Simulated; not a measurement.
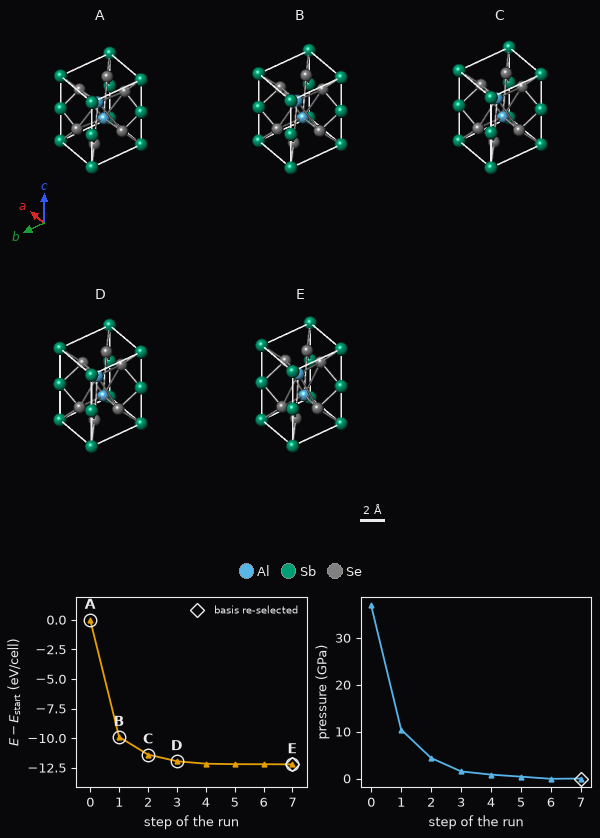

Frames of a relaxation of crystalline AlSbSe$_{3}$ (built on the hexagonal perovskite (2H) type) (coarse preliminary run), marked on the history of the run. The picture is a ball-and-stick view of the cell of the calculation, seen from a free direction.

Case: hexagonal perovskite (2H) type (P6_3/mmc, No. 194).

Method: DFT PBE, scalar-relativistic, plane waves, PAW. Set-up: plane-wave cutoff 420 eV; k-point mesh 3 × 3 × 4; occupations gaussian; smearing width 0.1 eV; no spin polarisation; cell and atoms relaxed; force threshold 0.04 eV/Å; at most 70 steps.

Question: What happens along the run?

Answer: Over 6 accepted moves (7 points after the start) the energy falls by 12.209 eV per cell of the calculation. Largest force component: 10 eV/Å at the start, 0.038 eV/Å at the end. Pressure: 36.95 GPa at the start and 0.00 GPa at the end. The SCF was repeated once at an unchanged geometry on a basis and grid sized afresh for the cell, which shifted the energy by 11.4 meV per cell of the calculation at most. The largest moves relative to the cell, 0.46 Å, are those of Se atoms. Sb and Al stay in place. Cell: a = b 6.932 → 6.825 Å (−1.5 %), c 5.923 → 6.803 Å (+14.9 %). Volume +11.3 %. Some distances before and after: Se–Se 3.896 → 3.047 Å, Se–Se 3.036 → 3.778 Å, Sb–Se 2.295 → 2.766 Å, Al–Se 3.719 → 3.830 Å. Among the angles between lasting bonds that change: Sb–Se–Sb 80.4° → 75.9°, Se–Sb–Se 82.8° → 86.1°, Se–Sb–Se 97.2° → 93.9°. The space group stays P6_3/mmc (No. 194). Energy changes below include the shifts from bases selected anew. From step 0 to 1: Se atoms move most (0.20 Å), volume +8.0 %, energy −9.894 eV per cell of the calculation. From step 1 to 2: Se atoms move most (0.06 Å), volume +4.0 %, energy −1.486 eV per cell of the calculation. From step 2 to 3: Se atoms move most (0.09 Å), volume −0.2 %, energy −0.566 eV per cell of the calculation. From step 3 to 7: Se atoms move most (0.12 Å), volume −0.7 %, energy −0.262 eV per cell of the calculation.

```tsv
step	E − E(0), meV/atom	largest force component, eV/Å	pressure, GPa	volume, Å³/atom	note
0	0.00	10.1486	36.95	24.650	
1	-989.44	2.7748	10.46	26.627	
2	-1138.09	1.3858	4.39	27.694	
3	-1194.70	0.5348	1.53	27.638	
4	-1215.49	0.2287	0.84	27.210	
5	-1219.49	0.0486	0.40	27.219	
6	-1219.78	0.0371	-0.06	27.445	
7	-1220.92	0.0380	0.00	27.445	same geometry, new basis
```

Run time: the PBE cell relaxation behind this (10 atoms in its input) took 1.9 min (wall time) on one thread of Arm Neoverse V1, with a peak memory of 0.58 GiB. The command was `dft run input.yaml --threads 1 --pin off --max-ram 2560MiB --backend cpu --events-out ev --progress --plain --runs-dir out`. The host was shared with other jobs. The program was a development build.
